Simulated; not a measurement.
# C12H20O4Sn: relaxing the atoms

Aim: for C12H20O4Sn, 2 runs in a chain (relaxing the atoms).

Computed with an electronic-structure code (DFT PBE+D3(BJ), Gaussian basis def2-SVP, and further levels as typed in the inputs, unless a step's input says otherwise).

## Step 1: The starting structure

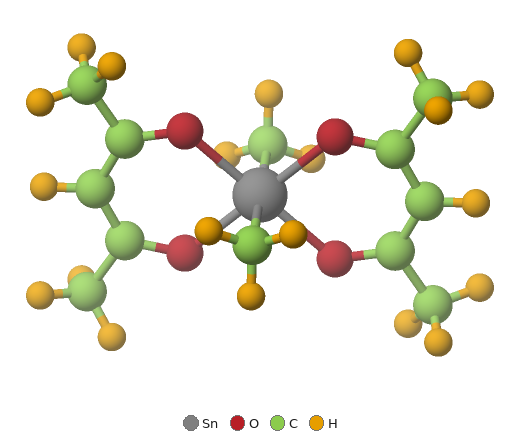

Start, viewed from a chosen angle; tin grey, oxygen red, carbon green, hydrogen amber.

As a file:

```xyz
37

Sn    0.0000    0.0000    0.0000
O     1.5900    1.4900    0.0000
O     1.5900   -1.4900    0.0000
C     2.8600    1.2400    0.0000
C     2.8600   -1.2400    0.0000
C     3.4900    0.0000    0.0000
H     4.5700    0.0000    0.0000
C     3.6603    2.5205    0.0000
H     3.8541    2.8306   -1.0326
H     3.0958    3.3046    0.5163
H     4.6125    2.3567    0.5163
C     3.6603   -2.5205    0.0000
H     3.8541   -2.8306   -1.0326
H     4.6125   -2.3567    0.5163
H     3.0958   -3.3046    0.5163
C     0.0000    0.0000    2.1150
H     0.0000    1.0326    2.4807
H    -0.8942   -0.5163    2.4807
H     0.8942   -0.5163    2.4807
O    -1.5900   -1.4900    0.0000
O    -1.5900    1.4900    0.0000
C    -2.8600   -1.2400    0.0000
C    -2.8600    1.2400    0.0000
C    -3.4900    0.0000    0.0000
H    -4.5700    0.0000    0.0000
C    -3.6603   -2.5205    0.0000
H    -3.8541   -2.8306    1.0326
H    -3.0958   -3.3046   -0.5163
H    -4.6125   -2.3567   -0.5163
C    -3.6603    2.5205    0.0000
H    -3.8541    2.8306    1.0326
H    -4.6125    2.3567   -0.5163
H    -3.0958    3.3046   -0.5163
C     0.0000    0.0000   -2.1150
H     0.0000   -1.0326   -2.4807
H     0.8942    0.5163   -2.4807
H    -0.8942    0.5163   -2.4807
```

## Step 2: Relaxing the atoms: C12H20O4Sn

input.yaml reads:

```yaml
relax:
  f_tol: 0.003
  max_steps: 200
crystal:
  periodic: [false, false, false]
  atoms:
    - { symbol: Sn, position_ang: [0.0, 0.0, 0.0] }
    - { symbol: O, position_ang: [1.59, 1.49, 0.0] }
    - { symbol: O, position_ang: [1.59, -1.49, 0.0] }
    - { symbol: C, position_ang: [2.86, 1.24, 0.0] }
    - { symbol: C, position_ang: [2.86, -1.24, 0.0] }
    - { symbol: C, position_ang: [3.49, 0.0, 0.0] }
    - { symbol: H, position_ang: [4.57, 0.0, 0.0] }
    - { symbol: C, position_ang: [3.6603, 2.52048, 0.0] }
    - { symbol: H, position_ang: [3.854137, 2.830618, -1.032585] }
    - { symbol: H, position_ang: [3.095818, 3.304567, 0.516292] }
    - { symbol: H, position_ang: [4.612455, 2.35667, 0.516293] }
    - { symbol: C, position_ang: [3.6603, -2.52048, 0.0] }
    - { symbol: H, position_ang: [3.854137, -2.830618, -1.032585] }
    - { symbol: H, position_ang: [4.612455, -2.35667, 0.516292] }
    - { symbol: H, position_ang: [3.095818, -3.304567, 0.516293] }
    - { symbol: C, position_ang: [0.0, 0.0, 2.115] }
    - { symbol: H, position_ang: [0.0, 1.032585, 2.48073] }
    - { symbol: H, position_ang: [-0.894245, -0.516292, 2.48073] }
    - { symbol: H, position_ang: [0.894245, -0.516293, 2.48073] }
    - { symbol: O, position_ang: [-1.59, -1.49, 0.0] }
    - { symbol: O, position_ang: [-1.59, 1.49, 0.0] }
    - { symbol: C, position_ang: [-2.86, -1.24, 0.0] }
    - { symbol: C, position_ang: [-2.86, 1.24, 0.0] }
    - { symbol: C, position_ang: [-3.49, 0.0, 0.0] }
    - { symbol: H, position_ang: [-4.57, 0.0, 0.0] }
    - { symbol: C, position_ang: [-3.6603, -2.52048, 0.0] }
    - { symbol: H, position_ang: [-3.854137, -2.830618, 1.032585] }
    - { symbol: H, position_ang: [-3.095818, -3.304567, -0.516292] }
    - { symbol: H, position_ang: [-4.612455, -2.35667, -0.516293] }
    - { symbol: C, position_ang: [-3.6603, 2.52048, 0.0] }
    - { symbol: H, position_ang: [-3.854137, 2.830618, 1.032585] }
    - { symbol: H, position_ang: [-4.612455, 2.35667, -0.516292] }
    - { symbol: H, position_ang: [-3.095818, 3.304567, -0.516293] }
    - { symbol: C, position_ang: [0.0, 0.0, -2.115] }
    - { symbol: H, position_ang: [0.0, -1.032585, -2.48073] }
    - { symbol: H, position_ang: [0.894245, 0.516292, -2.48073] }
    - { symbol: H, position_ang: [-0.894245, 0.516293, -2.48073] }
basis:
  gaussian: { orbitals: def2-SVP }
hamiltonian:
  xc: pbe
  dispersion: d3bj
```

Command:

```sh
$ dft run input.yaml --threads 8 --pin off --max-ram 20480MiB --backend cpu --events-out ev --progress --plain --runs-dir out
```

The program printed:

```text
Warning: RAYON_NUM_THREADS=8 ignored (pool sized by the plan → 8); use --threads N
The last accepted step is kept in <dir> (removed where the run ends without a failure and the disk answers)
Engine: dft, x86_64-unknown-linux-gnu
Functional definition: PBE
  parameter kappa = 0.804
  parameter beta = 0.06672455060314922
  exchange = pbe_x(kappa = kappa, mu = beta*pi^2/3)
  correlation = pbe_c(beta = beta)
3919 factors; their error is unknown
mean field evaluation 1: about -26709.7818 eV, gradient 1.3e2 eV
mean field evaluation 2: about -26666.2455 eV, gradient 1.8e2 eV
mean field evaluation 4: about -26749.9368 eV, gradient 1.9e1 eV
mean field evaluation 8: about -26750.6441 eV, gradient 3.0e-1 eV
mean field evaluation 16: about -26750.4786 eV, gradient 3.5e-3 eV
mean field -26750.47862888 eV, -983.0619574858 hartree, gradient 3.7e-5 eV, S^2 0.000000; 0 other end points of the search recorded, 0 dependent functions left out
the calculation of the forces begins
reference -26750.47869773 eV, -983.0619600158 hartree; 73, 73 occupied and 277, 277 virtual orbitals, 3919 factors
relax step   1: F+E_penalty+E_count = -26751.61417963 eV  Δ(F+E_penalty+E_count) = +0.000e0 eV  max|allowed force component| = 1.746e0 eV/Å  Δτ_max = 0.0000 Å  (38 SCF iters, accepted)
these checks for a lower state are left out or cut short: starts, cluster_reference, orbital_swaps, neighbouring_geometries, increment
3919 factors; their error is unknown
mean field -26750.85585472 eV, -983.0758202796 hartree, gradient 2.5e-5 eV, S^2 0.000000; 0 other end points of the search recorded, 0 dependent functions left out
the calculation of the forces begins
reference -26750.85592475 eV, -983.0758228533 hartree; 73, 73 occupied and 277, 277 virtual orbitals, 3919 factors
relax step   2: F+E_penalty+E_count = -26751.96396868 eV  Δ(F+E_penalty+E_count) = -3.498e-1 eV  max|allowed force component| = 5.898e-1 eV/Å  Δτ_max = 0.1465 Å  (35 SCF iters, accepted)
these checks for a lower state are left out or cut short: starts, cluster_reference, orbital_swaps, neighbouring_geometries, increment
3919 factors; their error is unknown
mean field evaluation 32: about -26751.0177 eV, gradient 4.6e0 eV
mean field -26750.89198454 eV, -983.0771480261 hartree, gradient 1.9e-5 eV, S^2 0.000000; 0 other end points of the search recorded, 0 dependent functions left out
the calculation of the forces begins
reference -26750.89205475 eV, -983.0771506060 hartree; 73, 73 occupied and 277, 277 virtual orbitals, 3919 factors
relax step   3: F+E_penalty+E_count = -26751.99922276 eV  Δ(F+E_penalty+E_count) = -3.525e-2 eV  max|allowed force component| = 2.929e-1 eV/Å  Δτ_max = 0.0566 Å  (36 SCF iters, accepted)
[... from here on, the SCF cycles and remarks between the steps are left out ...]
relax step   4: F+E_penalty+E_count = -26752.00361708 eV  Δ(F+E_penalty+E_count) = -4.394e-3 eV  max|allowed force component| = 2.409e-1 eV/Å  Δτ_max = 0.0631 Å  (36 SCF iters, accepted)
relax step   5: F+E_penalty+E_count = -26752.01382582 eV  Δ(F+E_penalty+E_count) = -1.021e-2 eV  max|allowed force component| = 9.604e-2 eV/Å  Δτ_max = 0.0334 Å  (37 SCF iters, accepted)
relax step   6: F+E_penalty+E_count = -26752.02262452 eV  Δ(F+E_penalty+E_count) = -8.799e-3 eV  max|allowed force component| = 9.353e-2 eV/Å  Δτ_max = 0.1002 Å  (36 SCF iters, accepted)
relax step   7: F+E_penalty+E_count = -26752.02746510 eV  Δ(F+E_penalty+E_count) = -4.841e-3 eV  max|allowed force component| = 1.261e-1 eV/Å  Δτ_max = 0.0668 Å  (36 SCF iters, accepted)
relax step   8: F+E_penalty+E_count = -26752.03187758 eV  Δ(F+E_penalty+E_count) = -4.412e-3 eV  max|allowed force component| = 1.040e-1 eV/Å  Δτ_max = 0.0407 Å  (35 SCF iters, accepted)
relax step   9: F+E_penalty+E_count = -26752.03287161 eV  Δ(F+E_penalty+E_count) = -9.940e-4 eV  max|allowed force component| = 1.916e-1 eV/Å  Δτ_max = 0.1110 Å  (36 SCF iters, accepted)
relax step  10: F+E_penalty+E_count = -26752.03442860 eV  Δ(F+E_penalty+E_count) = -1.557e-3 eV  max|allowed force component| = 2.450e-1 eV/Å  Δτ_max = 0.0502 Å  (35 SCF iters, accepted)
relax step  11: F+E_penalty+E_count = -26752.04072336 eV  Δ(F+E_penalty+E_count) = -6.295e-3 eV  max|allowed force component| = 7.935e-2 eV/Å  Δτ_max = 0.1566 Å  (32 SCF iters, accepted)
relax step  12: F+E_penalty+E_count = -26752.04391174 eV  Δ(F+E_penalty+E_count) = -3.188e-3 eV  max|allowed force component| = 9.903e-2 eV/Å  Δτ_max = 0.0612 Å  (35 SCF iters, accepted)
relax step  13: F+E_penalty+E_count = -26752.04871121 eV  Δ(F+E_penalty+E_count) = -4.799e-3 eV  max|allowed force component| = 4.467e-2 eV/Å  Δτ_max = 0.0516 Å  (37 SCF iters, accepted)
relax step  14: F+E_penalty+E_count = -26752.05023907 eV  Δ(F+E_penalty+E_count) = -1.528e-3 eV  max|allowed force component| = 5.309e-2 eV/Å  Δτ_max = 0.0612 Å  (36 SCF iters, accepted)
relax step  15: F+E_penalty+E_count = -26752.05147311 eV  Δ(F+E_penalty+E_count) = -1.234e-3 eV  max|allowed force component| = 7.056e-2 eV/Å  Δτ_max = 0.0621 Å  (35 SCF iters, accepted)
relax step  16: F+E_penalty+E_count = -26752.05238507 eV  Δ(F+E_penalty+E_count) = -9.120e-4 eV  max|allowed force component| = 4.897e-2 eV/Å  Δτ_max = 0.0332 Å  (35 SCF iters, accepted)
relax step  17: F+E_penalty+E_count = -26752.05319588 eV  Δ(F+E_penalty+E_count) = -8.108e-4 eV  max|allowed force component| = 3.365e-2 eV/Å  Δτ_max = 0.0498 Å  (35 SCF iters, accepted)
relax step  18: F+E_penalty+E_count = -26752.05342111 eV  Δ(F+E_penalty+E_count) = -2.252e-4 eV  max|allowed force component| = 5.277e-2 eV/Å  Δτ_max = 0.0607 Å  (34 SCF iters, accepted)
relax step  19: F+E_penalty+E_count = -26752.05373196 eV  Δ(F+E_penalty+E_count) = -3.109e-4 eV  max|allowed force component| = 3.215e-2 eV/Å  Δτ_max = 0.0108 Å  (37 SCF iters, accepted)
relax step  20: F+E_penalty+E_count = -26752.05385204 eV  Δ(F+E_penalty+E_count) = -1.201e-4 eV  max|allowed force component| = 1.643e-2 eV/Å  Δτ_max = 0.0042 Å  (29 SCF iters, accepted)
relax step  21: F+E_penalty+E_count = -26752.05391017 eV  Δ(F+E_penalty+E_count) = -5.813e-5 eV  max|allowed force component| = 5.263e-3 eV/Å  Δτ_max = 0.0066 Å  (28 SCF iters, accepted)
relax step  22: F+E_penalty+E_count = -26752.05399398 eV  Δ(F+E_penalty+E_count) = -8.381e-5 eV  max|allowed force component| = 6.600e-3 eV/Å  Δτ_max = 0.0132 Å  (36 SCF iters, accepted)
relax step  23: F+E_penalty+E_count = -26752.05407266 eV  Δ(F+E_penalty+E_count) = -7.868e-5 eV  max|allowed force component| = 9.195e-3 eV/Å  Δτ_max = 0.0127 Å  (36 SCF iters, accepted)
relax step  24: F+E_penalty+E_count = -26752.05417343 eV  Δ(F+E_penalty+E_count) = -1.008e-4 eV  max|allowed force component| = 1.174e-2 eV/Å  Δτ_max = 0.0176 Å  (36 SCF iters, accepted)
relax step  25: F+E_penalty+E_count = -26752.05425144 eV  Δ(F+E_penalty+E_count) = -7.801e-5 eV  max|allowed force component| = 1.307e-2 eV/Å  Δτ_max = 0.0114 Å  (36 SCF iters, accepted)
relax step  26: F+E_penalty+E_count = -26752.05421542 eV  Δ(F+E_penalty+E_count) = +3.602e-5 eV  max|allowed force component| = 4.136e-2 eV/Å  Δτ_max = 0.0265 Å  (34 SCF iters, rejected (line search))
relax step  27: F+E_penalty+E_count = -26752.05429164 eV  Δ(F+E_penalty+E_count) = -4.020e-5 eV  max|allowed force component| = 2.486e-2 eV/Å  Δτ_max = 0.0129 Å  (36 SCF iters, accepted)
relax step  28: F+E_penalty+E_count = -26752.05435115 eV  Δ(F+E_penalty+E_count) = -5.950e-5 eV  max|allowed force component| = 4.814e-3 eV/Å  Δτ_max = 0.0192 Å  (36 SCF iters, accepted)
relax step  29: F+E_penalty+E_count = -26752.05435697 eV  Δ(F+E_penalty+E_count) = -5.816e-6 eV  max|allowed force component| = 1.124e-2 eV/Å  Δτ_max = 0.0023 Å  (28 SCF iters, accepted)
relax step  30: F+E_penalty+E_count = -26752.05436218 eV  Δ(F+E_penalty+E_count) = -5.211e-6 eV  max|allowed force component| = 3.996e-3 eV/Å  Δτ_max = 0.0013 Å  (28 SCF iters, accepted)
these checks for a lower state are left out or cut short: starts, cluster_reference, orbital_swaps, neighbouring_geometries, increment
3919 factors; their error is unknown
mean field -26750.94117129 eV, -983.0789556056 hartree, gradient 9.4e-6 eV, S^2 0.000000; 0 other end points of the search recorded, 0 dependent functions left out
the calculation of the forces begins
reference -26750.94124093 eV, -983.0789581649 hartree; 73, 73 occupied and 277, 277 virtual orbitals, 3919 factors
relax step  31: F+E_penalty+E_count = -26752.05436376 eV  Δ(F+E_penalty+E_count) = -1.582e-6 eV  max|allowed force component| = 8.665e-4 eV/Å  Δτ_max = 0.0012 Å  (27 SCF iters, accepted)
3919 factors; their error is unknown
mean field evaluation 256: about -26750.9412 eV, gradient 3.9e-3 eV
mean field -26750.94117129 eV, -983.0789556056 hartree, gradient 9.3e-6 eV, S^2 0.000000; 1 other end points of the search recorded, 0 dependent functions left out
the calculation of the forces begins
reference -26750.94124093 eV, -983.0789581649 hartree; 73, 73 occupied and 277, 277 virtual orbitals, 3919 factors
Total energy: -26752.05443340 eV, -983.1198672337 hartree
Atom 0 at     0.000001     0.000003    -0.000007 Å, force    -0.000003    -0.000008     0.000001 eV/Å
Atom 1 at     1.662424     1.504225    -0.130148 Å, force    -0.000268    -0.000064     0.000127 eV/Å
Atom 2 at     1.642873    -1.525826    -0.126761 Å, force    -0.000145     0.000216     0.000279 eV/Å
Atom 3 at     2.908984     1.255820     0.028234 Å, force     0.000828     0.000122     0.000658 eV/Å
Atom 4 at     2.892553    -1.293167     0.030982 Å, force     0.000442     0.000175    -0.000259 eV/Å
Atom 5 at     3.512164    -0.022489     0.145348 Å, force    -0.000403     0.000003    -0.000245 eV/Å
Atom 6 at     4.602073    -0.029364     0.279980 Å, force    -0.000072    -0.000062    -0.000067 eV/Å
Atom 7 at     3.796481     2.482133     0.074566 Å, force    -0.000351     0.000007    -0.000765 eV/Å
Atom 8 at     3.667683     3.056949    -0.865438 Å, force    -0.000168    -0.000104     0.000226 eV/Å
Atom 9 at     3.456011     3.145100     0.896081 Å, force     0.000071    -0.000131     0.000009 eV/Å
Atom 10 at     4.866366     2.242315     0.213371 Å, force     0.000018    -0.000150     0.000184 eV/Å
Atom 11 at     3.764154    -2.530713     0.079657 Å, force     0.000329    -0.000380    -0.000501 eV/Å
Atom 12 at     3.627297    -3.105968    -0.858939 Å, force    -0.000038     0.000111     0.000376 eV/Å
Atom 13 at     4.837155    -2.304437     0.217258 Å, force    -0.000469     0.000092     0.000190 eV/Å
Atom 14 at     3.415677    -3.187337     0.902916 Å, force     0.000114     0.000158    -0.000048 eV/Å
Atom 15 at     0.181236     0.001087     2.141262 Å, force    -0.000707     0.000335     0.000836 eV/Å
Atom 16 at    -0.315183     0.911146     2.525292 Å, force     0.000561    -0.000711    -0.000431 eV/Å
Atom 17 at    -0.325574    -0.902488     2.527011 Å, force     0.000641     0.000560    -0.000275 eV/Å
Atom 18 at     1.251027    -0.004742     2.419581 Å, force    -0.000748    -0.000186    -0.000126 eV/Å
Atom 19 at    -1.662419    -1.504222     0.130133 Å, force     0.000271     0.000061    -0.000217 eV/Å
Atom 20 at    -1.642874     1.525831     0.126752 Å, force     0.000142    -0.000220    -0.000186 eV/Å
Atom 21 at    -2.908979    -1.255820    -0.028254 Å, force    -0.000866    -0.000110    -0.000371 eV/Å
Atom 22 at    -2.892557     1.293168    -0.030962 Å, force    -0.000415    -0.000177    -0.000037 eV/Å
Atom 23 at    -3.512165     0.022489    -0.145341 Å, force     0.000409    -0.000008     0.000248 eV/Å
Atom 24 at    -4.602075     0.029362    -0.279962 Å, force     0.000072     0.000063     0.000067 eV/Å
Atom 25 at    -3.796476    -2.482135    -0.074569 Å, force     0.000366    -0.000009     0.000674 eV/Å
Atom 26 at    -3.667664    -3.056949     0.865435 Å, force     0.000179     0.000125    -0.000231 eV/Å
Atom 27 at    -3.456016    -3.145103    -0.896087 Å, force    -0.000082     0.000114    -0.000008 eV/Å
Atom 28 at    -4.866363    -2.242319    -0.213360 Å, force    -0.000017     0.000151    -0.000190 eV/Å
Atom 29 at    -3.764160     2.530712    -0.079642 Å, force    -0.000338     0.000378     0.000594 eV/Å
Atom 30 at    -3.627303     3.105970     0.858953 Å, force     0.000028    -0.000092    -0.000375 eV/Å
Atom 31 at    -4.837161     2.304434    -0.217240 Å, force     0.000469    -0.000094    -0.000183 eV/Å
Atom 32 at    -3.415685     3.187335    -0.902902 Å, force    -0.000104    -0.000179     0.000051 eV/Å
Atom 33 at    -0.181235    -0.001086    -2.141275 Å, force     0.000708    -0.000324    -0.000837 eV/Å
Atom 34 at     0.315167    -0.911155    -2.525302 Å, force    -0.000559     0.000710     0.000435 eV/Å
Atom 35 at     0.325591     0.902479    -2.527027 Å, force    -0.000641    -0.000559     0.000269 eV/Å
Atom 36 at    -1.251026     0.004762    -2.419594 Å, force     0.000747     0.000186     0.000127 eV/Å
Dipole moment:     0.000001    -0.000001     0.000004 e Å
```

Wall time 3.2 min (8 threads of Intel Xeon Platinum 8259CL at 2.50GHz (Skylake/Cascade Lake), shared host); peak memory 1 GiB.

Relaxation path:

```
step  energy from step 1 (eV)  largest force component (eV/Å)
   1                   0.0000                          1.7461
   2                  -0.3498                          0.5898
   3                  -0.3850                          0.2929
   4                  -0.3894                          0.2409
   5                  -0.3996                          0.0960
   6                  -0.4084                          0.0935
   7                  -0.4133                          0.1261
   8                  -0.4177                          0.1040
   9                  -0.4187                          0.1916
  10                  -0.4202                          0.2450
  11                  -0.4265                          0.0793
  12                  -0.4297                          0.0990
  13                  -0.4345                          0.0447
  14                  -0.4361                          0.0531
  15                  -0.4373                          0.0706
  16                  -0.4382                          0.0490
  17                  -0.4390                          0.0336
  18                  -0.4392                          0.0528
  19                  -0.4396                          0.0321
  20                  -0.4397                          0.0164
  21                  -0.4397                          0.0053
  22                  -0.4398                          0.0066
  23                  -0.4399                          0.0092
  24                  -0.4400                          0.0117
  25                  -0.4401                          0.0131
  26                  -0.4400                          0.0414
  27                  -0.4401                          0.0249
  28                  -0.4402                          0.0048
  29                  -0.4402                          0.0112
  30                  -0.4402                          0.0040
  31                  -0.4402                          0.0009
```

Step 1 is the start. Step 26 was tried and not accepted.

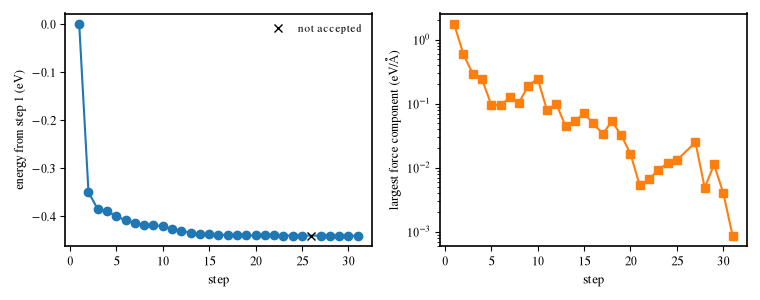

Energy and largest force along the relaxation.

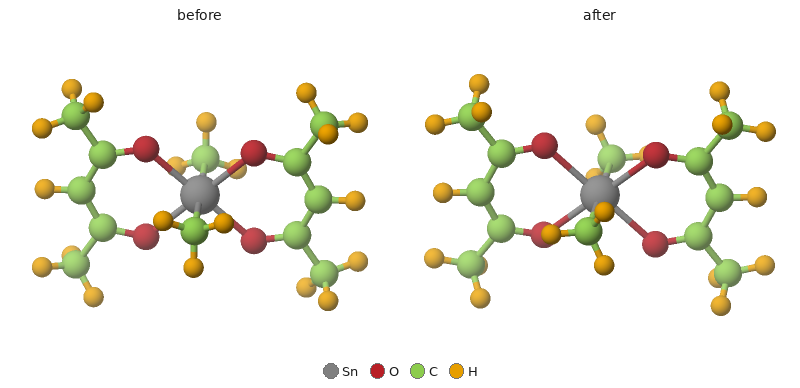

Before and after, at one scale.

Before: Bond lengths (14 of 38 bonds, heavy atoms first): Sn1–O2 2.179 Å, Sn1–O3 2.179 Å, O2–C4 1.294 Å, O3–C5 1.294 Å, C4–C6 1.391 Å, C5–C6 1.391 Å, C4–C8 1.510 Å, C5–C12 1.510 Å, Sn1–C16 2.115 Å, Sn1–O20 2.179 Å, Sn1–O21 2.179 Å, O20–C22 1.294 Å, O21–C23 1.294 Å, C22–C24 1.391 Å. Angles (14 of 73 angles, heavy atoms first): Sn1–O2–C4 125.7°, O2–Sn1–O3 86.3°, O2–Sn1–C16 90.0°, O2–Sn1–O20 180.0°, O2–Sn1–O21 93.7°, O2–Sn1–C34 90.0°, O3–Sn1–C16 90.0°, O3–Sn1–O20 93.7°, O3–Sn1–O21 180.0°, O3–Sn1–C34 90.0°, C16–Sn1–O20 90.0°, C16–Sn1–O21 90.0°, C16–Sn1–C34 180.0°, O20–Sn1–O21 86.3°.

After: Bond lengths (14 of 38 bonds, heavy atoms first): Sn1–O2 2.246 Å, Sn1–O3 2.246 Å, O2–C4 1.281 Å, O3–C5 1.281 Å, C4–C6 1.418 Å, C5–C6 1.418 Å, C4–C8 1.514 Å, C5–C12 1.514 Å, Sn1–C16 2.149 Å, Sn1–O20 2.246 Å, Sn1–O21 2.246 Å, O20–C22 1.281 Å, O21–C23 1.281 Å, C22–C24 1.418 Å. Angles (14 of 73 angles, heavy atoms first): Sn1–O2–C4 125.7°, O2–Sn1–O3 84.9°, O2–Sn1–C16 89.7°, O2–Sn1–O20 180.0°, O2–Sn1–O21 95.1°, O2–Sn1–C34 90.3°, O3–Sn1–C16 89.7°, O3–Sn1–O20 95.1°, O3–Sn1–O21 180.0°, O3–Sn1–C34 90.3°, C16–Sn1–O20 90.3°, C16–Sn1–O21 90.3°, C16–Sn1–C34 180.0°, O20–Sn1–O21 84.9°.

(Continued in part 2 of 2.)
